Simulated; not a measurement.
## Run report: CH3BF3, geometry relaxation (part 2 of 2)

Continued. System: CH3BF3, multiplicity 2. Method: UKS PBE0-D4/def2-TZVP. The geometry is a transition state displaced along its imaginary mode. The reaction was set up to form H1–C3 and to break H1–B2 (atoms counted from 1 in the order of the input); sticks are drawn by distance alone.

Geometry of the input (Å):
```
H  -0.0871  -0.1657  0.5120
B  1.3264  -0.7155  0.3518
C  -0.8245  0.3559  0.0048
F  -1.9817  -0.1293  0.3135
F  -0.6645  0.2601  -1.3267
F  -0.7143  1.6211  0.3365
H  1.9028  0.3804  0.1489
H  1.0429  -1.6068  -0.3407
```

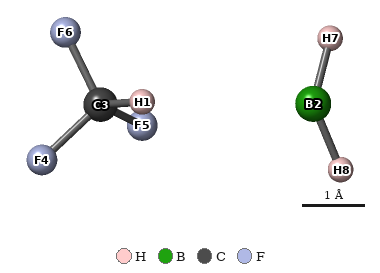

Fig. 1: The geometry at step 12 of the log (ball-and-stick view, seen at a tilt; atoms are numbered from 1 in the order of the input).

**Trajectory as extended XYZ, continued**
```
8
Properties=species:S:1:pos:R:3:forces:R:3 step=5 energy=-9903.91702
H    -0.3006   -0.0992    0.5940   -0.1205   0.1456  -0.2044
B     1.7126   -0.8706    0.3616   -0.0409  -0.0268  -0.0572
C    -1.0461    0.4676   -0.0050   -0.1127  -0.1697   0.6297
F    -2.2669    0.0200    0.2993    0.1168   0.0524  -0.1349
F    -0.8428    0.3185   -1.3035    0.0345  -0.0118  -0.1864
F    -0.9841    1.7596    0.3015    0.0320   0.0031  -0.0812
H     2.2678    0.1562    0.1473    0.0804   0.0894   0.0293
H     1.4602   -1.7521   -0.3951    0.0104  -0.0822   0.0051
8
Properties=species:S:1:pos:R:3:forces:R:3 step=6 energy=-9903.94297
H    -0.3980   -0.0451    0.6058   -0.0013  -0.0248   0.0849
B     1.8218   -0.9155    0.3331   -0.0807  -0.0795  -0.1809
C    -1.1406    0.5057    0.0167   -0.1457   0.0513  -0.0630
F    -2.3689    0.0633    0.2831    0.1209   0.0435  -0.0179
F    -0.9056    0.3460   -1.2864    0.0060  -0.0358  -0.0015
F    -1.0844    1.8055    0.2942   -0.0146  -0.0232   0.0343
H     2.4434    0.0834    0.1519    0.0473  -0.0129   0.0270
H     1.6323   -1.8432   -0.3983    0.0678   0.0814   0.1171
8
Properties=species:S:1:pos:R:3:forces:R:3 step=7 energy=-9903.96546
H    -0.5137    0.0084    0.6754    0.0216  -0.0766   0.1918
B     1.8910   -0.9414    0.2670    0.0636   0.0589  -0.2310
C    -1.2265    0.5410    0.0458   -0.1538   0.1827  -0.4887
F    -2.4729    0.1140    0.2435    0.1856   0.0220   0.0170
F    -0.9126    0.3429   -1.2464   -0.0619  -0.0053   0.2661
F    -1.1839    1.8520    0.2800   -0.0057  -0.1191   0.0511
H     2.6117    0.0074    0.1447   -0.0788  -0.1436   0.0659
H     1.8069   -1.9243   -0.4098    0.0294   0.0809   0.1278
8
Properties=species:S:1:pos:R:3:forces:R:3 step=8 energy=-9903.96234 accepted=F
H    -0.6493    0.0701    0.8012   -0.1244   0.0060   0.0294
B     1.9328   -0.9433    0.1537    0.3704  -0.2242  -0.3396
C    -1.3021    0.5739    0.0830   -0.0649   0.1417  -0.7683
F    -2.5708    0.1638    0.1751    0.4423   0.0076  -0.0132
F    -0.8580    0.3114   -1.1748   -0.3048   0.1374   0.7689
F    -1.2824    1.8977    0.2573    0.0626  -0.2949  -0.0088
H     2.7605   -0.0644    0.1320   -0.2971  -0.2223   0.0461
H     1.9693   -2.0092   -0.4273   -0.0841   0.4487   0.2856
8
Properties=species:S:1:pos:R:3:forces:R:3 step=9 energy=-9903.98050
H    -0.5741    0.0322    0.7440   -0.0394   0.0019   0.0320
B     1.9040   -0.9407    0.2095   -0.0418   0.1006  -0.0137
C    -1.2502    0.5531    0.0596    0.0170   0.0150  -0.2304
F    -2.5047    0.1329    0.2064    0.0883  -0.0010  -0.0243
F    -0.8701    0.3220   -1.2086   -0.0783   0.0363   0.2601
F    -1.2175    1.8672    0.2706    0.0087  -0.0503  -0.0091
H     2.6504   -0.0188    0.1322    0.0355   0.0214   0.0214
H     1.8622   -1.9478   -0.4136    0.0100  -0.1239  -0.0360
8
Properties=species:S:1:pos:R:3:forces:R:3 step=10 energy=-9903.98913
H    -0.6389    0.0532    0.8172   -0.0484   0.0287  -0.0309
B     1.9136   -0.9369    0.1596   -0.0469   0.0237   0.0119
C    -1.2663    0.5613    0.0776    0.0153  -0.0262  -0.0611
F    -2.5287    0.1444    0.1524    0.0594   0.0036  -0.0115
F    -0.8100    0.3056   -1.1558   -0.0251   0.0097   0.1181
F    -1.2447    1.8790    0.2642    0.0049  -0.0160   0.0017
H     2.6780   -0.0288    0.0976    0.0295   0.0233  -0.0074
H     1.8970   -1.9776   -0.4126    0.0113  -0.0468  -0.0208
8
Properties=species:S:1:pos:R:3:forces:R:3 step=11 energy=-9903.99093
H    -0.7024    0.0752    0.9168   -0.1264   0.0853  -0.2185
B     1.8860   -0.9236    0.1084    0.0147  -0.0814   0.0440
C    -1.2593    0.5618    0.1024   -0.0477  -0.1053   0.0562
F    -2.5276    0.1413    0.0715    0.2739   0.0468  -0.0312
F    -0.6892    0.2760   -1.0788   -0.1136   0.0489   0.2311
F    -1.2602    1.8841    0.2584    0.0230  -0.0743  -0.0414
H     2.6545   -0.0182    0.0328   -0.0111   0.0181  -0.0360
H     1.8982   -1.9964   -0.4115   -0.0128   0.0620  -0.0042
8
Properties=species:S:1:pos:R:3:forces:R:3 step=12 energy=-9903.99656
H    -0.7124    0.0832    0.9338   -0.0731   0.0488  -0.1096
B     1.8903   -0.9338    0.1302    0.0214  -0.0476  -0.0253
C    -1.2530    0.5605    0.1077   -0.0232  -0.0635   0.0510
F    -2.5153    0.1348    0.0533    0.1414   0.0180  -0.0176
F    -0.6576    0.2661   -1.0562   -0.0419   0.0227   0.1086
F    -1.2609    1.8834    0.2510    0.0185  -0.0318  -0.0237
H     2.6303   -0.0075    0.0109   -0.0310  -0.0097  -0.0090
H     1.8787   -1.9866   -0.4305   -0.0121   0.0631   0.0255
8
Properties=species:S:1:pos:R:3:forces:R:3 step=13 energy=-9904.00758
H    -0.7389    0.1017    1.0206   -0.0687   0.0420  -0.1109
B     1.8298   -0.9231    0.1407    0.1210   0.0732  -0.1394
C    -1.2042    0.5433    0.1316   -0.0247  -0.0284   0.0212
F    -2.4510    0.1025   -0.0278    0.1553   0.0027  -0.0090
F    -0.4959    0.2113   -0.9619   -0.0762   0.0508   0.1632
F    -1.2367    1.8702    0.2244    0.0490  -0.0818  -0.0430
H     2.5115    0.0420   -0.0574   -0.1225  -0.1143   0.0553
H     1.7854   -1.9479   -0.4701   -0.0333   0.0558   0.0626
8
Properties=species:S:1:pos:R:3:forces:R:3 step=14 energy=-9904.01922
H    -0.7783    0.1239    1.1059   -0.1067   0.0686  -0.2418
B     1.7652   -0.8992    0.1201    0.1333   0.0962  -0.1397
C    -1.1613    0.5261    0.1566   -0.0406  -0.0422   0.0635
F    -2.3872    0.0736   -0.1047    0.2799  -0.0035   0.0151
F    -0.3461    0.1493   -0.8534   -0.1982   0.1037   0.2336
F    -1.2066    1.8551    0.1883    0.1016  -0.1498  -0.0583
H     2.4142    0.0830   -0.1042   -0.1233  -0.1286   0.0684
H     1.7000   -1.9118   -0.5085   -0.0459   0.0556   0.0591
8
Properties=species:S:1:pos:R:3:forces:R:3 step=15 energy=-9904.02503
H    -0.7822    0.1257    1.1558   -0.0872   0.0660  -0.2739
B     1.6822   -0.8547    0.1132    0.0712   0.0718  -0.2117
C    -1.1037    0.4968    0.1712   -0.1460   0.0166   0.1535
F    -2.3105    0.0395   -0.1549    0.2920  -0.0214   0.0271
F    -0.2255    0.0804   -0.7731   -0.2200   0.1110   0.1544
F    -1.1434    1.8249    0.1502    0.1294  -0.1698  -0.0480
H     2.3142    0.1351   -0.1200   -0.0576  -0.1460   0.0887
H     1.5689   -1.8476   -0.5422    0.0183   0.0717   0.1098
8
Properties=species:S:1:pos:R:3:forces:R:3 step=16 energy=-9904.03001
H    -0.8091    0.1356    1.1573   -0.0282   0.0218  -0.0777
B     1.6934   -0.8517    0.0883    0.1224  -0.0251  -0.0287
C    -1.1240    0.5038    0.1763   -0.0680   0.0144   0.1217
F    -2.3250    0.0459   -0.1526    0.0687  -0.0389  -0.0046
F    -0.2473    0.0824   -0.7601   -0.0214   0.0312  -0.0432
F    -1.1541    1.8296    0.1473    0.0655  -0.0309  -0.0196
H     2.3657    0.1148   -0.1136   -0.0999  -0.0603   0.0121
H     1.6005   -1.8604   -0.5429   -0.0391   0.0878   0.0401
8
Properties=species:S:1:pos:R:3:forces:R:3 step=17 energy=-9904.03232
H    -0.7902    0.1312    1.1484   -0.0015  -0.0057   0.0419
B     1.6903   -0.8530    0.0986    0.0135   0.0032  -0.0284
C    -1.1160    0.5020    0.1759    0.0315   0.0001  -0.1281
F    -2.3122    0.0330   -0.1493   -0.0076   0.0037   0.0260
F    -0.2438    0.0916   -0.7729   -0.0074   0.0011   0.0373
F    -1.1486    1.8266    0.1479   -0.0103  -0.0013   0.0248
H     2.3440    0.1202   -0.1095   -0.0138  -0.0130   0.0108
H     1.5766   -1.8515   -0.5390   -0.0043   0.0119   0.0157
8
Properties=species:S:1:pos:R:3:forces:R:3 step=18 energy=-9904.03253
H    -0.7887    0.1315    1.1477   -0.0001  -0.0012   0.0059
B     1.6891   -0.8524    0.0973    0.0004  -0.0001  -0.0006
C    -1.1141    0.5016    0.1736    0.0079  -0.0055   0.0066
F    -2.3107    0.0312   -0.1482    0.0008   0.0015  -0.0056
F    -0.2416    0.0926   -0.7734   -0.0069   0.0053  -0.0003
F    -1.1496    1.8264    0.1492   -0.0008  -0.0006  -0.0061
H     2.3422    0.1205   -0.1085    0.0007   0.0020   0.0004
H     1.5734   -1.8514   -0.5376   -0.0019  -0.0014  -0.0002
8
Properties=species:S:1:pos:R:3:forces:R:3 step=19 energy=-9904.03255
H    -0.7883    0.1329    1.1489   -0.0004   0.0001   0.0003
B     1.6885   -0.8524    0.0969    0.0003   0.0002  -0.0007
C    -1.1134    0.5018    0.1741    0.0002  -0.0003   0.0009
F    -2.3083    0.0279   -0.1496   -0.0001  -0.0005  -0.0004
F    -0.2390    0.0956   -0.7721    0.0009  -0.0002  -0.0006
F    -1.1529    1.8265    0.1488   -0.0004   0.0008   0.0000
H     2.3437    0.1191   -0.1092    0.0001  -0.0001   0.0001
H     1.5698   -1.8513   -0.5376   -0.0007  -0.0001   0.0003
```

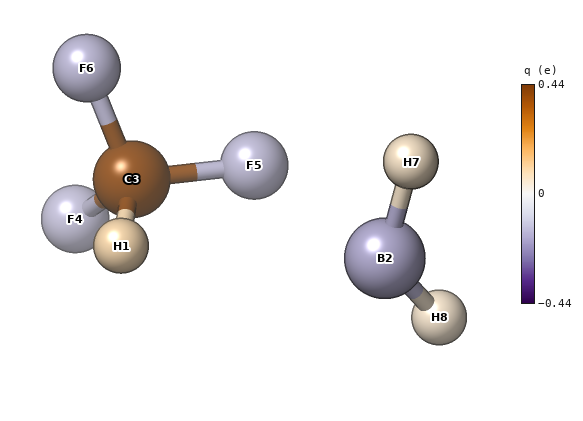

Fig. 2: Mulliken charges, as the colour of each atom (ball-and-stick view, seen at a tilt; atoms are numbered from 1 in the order of the input; Mulliken charges depend strongly on the basis). By element: H +0.06 to +0.10, B −0.17, C +0.42 and F −0.15 e.

**Summary**

| quantity | value |
| --- | --- |
| outcome | converged |
| total energy | −9904.0326 eV |
| mean-field energy | −9903.9504 eV |
| dispersion energy | −0.0822 eV |
| ⟨S²⟩ | 0.752 |
| SCF solution under orbital rotations | stable |
| largest force (length of the vector) at the end | 0.001 eV/Å |
| dipole moment | 0.85 D |
| hardware | 8 threads of Arm Neoverse V1, 23 GiB of memory available, shared host |
| wall time | 39 s (CPU time 4.2 min) |
| peak memory | 0.45 GiB |
